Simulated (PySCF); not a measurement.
C2H3Br2FSi

```json
{"atom": "C", "x (Å)": "1.4669", "y (Å)": "0.5985", "z (Å)": "0.2914"}
{"atom": "C", "x (Å)": "0.7009", "y (Å)": "-0.3231", "z (Å)": "-0.2723"}
{"atom": "Si", "x (Å)": "-1.1611", "y (Å)": "-0.3503", "z (Å)": "-0.1542"}
{"atom": "F", "x (Å)": "-1.7134", "y (Å)": "-1.6108", "z (Å)": "-0.9692"}
{"atom": "Br", "x (Å)": "-2.1277", "y (Å)": "1.4136", "z (Å)": "-1.0516"}
{"atom": "Br", "x (Å)": "-1.9084", "y (Å)": "-0.5933", "z (Å)": "1.9036"}
{"atom": "H", "x (Å)": "1.0587", "y (Å)": "1.4130", "z (Å)": "0.8689"}
{"atom": "H", "x (Å)": "2.5407", "y (Å)": "0.5802", "z (Å)": "0.2010"}
{"atom": "H", "x (Å)": "1.1569", "y (Å)": "-1.1218", "z (Å)": "-0.8429"}
```

Geometry: GFN2-xTB.

Theory: wB97X-D/def2-SVPD, SCF density, gas phase (PySCF 2.14.0).

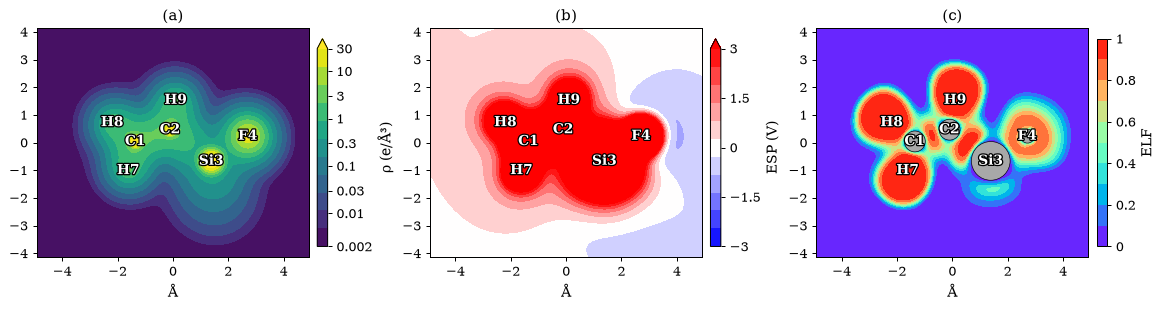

Figure 1. (a) electron density; (b) molecular electrostatic potential; (c) ELF on the plane of atoms Si3, C2 and H9. Grey discs cover the atomic cores in the ELF map.

### What do the fields say about this system?

- The plane passes through C, Si, F and H nuclei.
- C–C (1.32 Å): the density is about 2.3 e/Å³ at the midpoint; the ELF peaks at about 0.90 between the atoms; a short, multiple covalent bond.
- Si–F (1.60 Å): the density is about 1.1 e/Å³ at the midpoint; the ELF peaks at about 0.85 in the valence shell of F, 0.6 Å from its nucleus, and is about 0.50 at the midpoint.
- C–Si (1.87 Å): the density is about 1 e/Å³ at the midpoint; the ELF peaks at about 0.95 between the atoms; localised, covalent bonding.
- C–H (1.08 Å): the density is about 2 e/Å³ at the midpoint; the ELF climbs to about 1 towards the hydrogen, as it does in any bond to H: a covalent bond by its length.
- The ELF also peaks beside F4, away from the bonds: lone-pair regions.
- In this plane, outside the dense part of the molecule, the potential is most negative (−0.9 V) near F4.

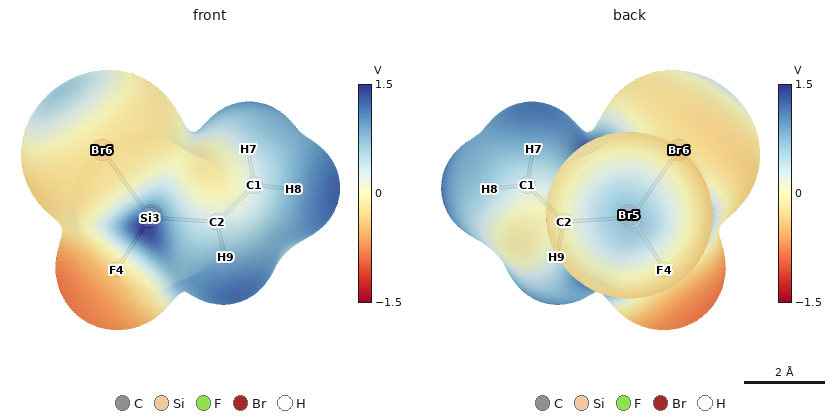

Figure 2. The molecular electrostatic potential painted on the density surface at 0.002 e/bohr³, seen from the front and from behind; red is negative and blue positive.

### Where is the surface potential most negative and most positive?

The most negative region (about −0.8 V, or −18 kcal/mol for a unit charge) lies over F4, the most positive (about +1.4 V, or +32 kcal/mol for a unit charge) over Si3. Br5 shows a σ-hole: about +0.7 V, or +16 kcal/mol for a unit charge at the tip opposite its bond, against about −0.3 V on its flanks. Br6 shows a σ-hole: about +0.7 V, or +16 kcal/mol for a unit charge at the tip opposite its bond, against about −0.3 V on its flanks.

### How polar is the molecule by this calculation?

Its dipole moment is 2.60 D.

Run time: the TDDFT wB97X-D/def2-SVPD run behind this (9 atoms in its input) took 84 s of wall time on one thread of Arm Neoverse N1, with a peak memory of 0.86 GiB. The host was shared with other jobs.
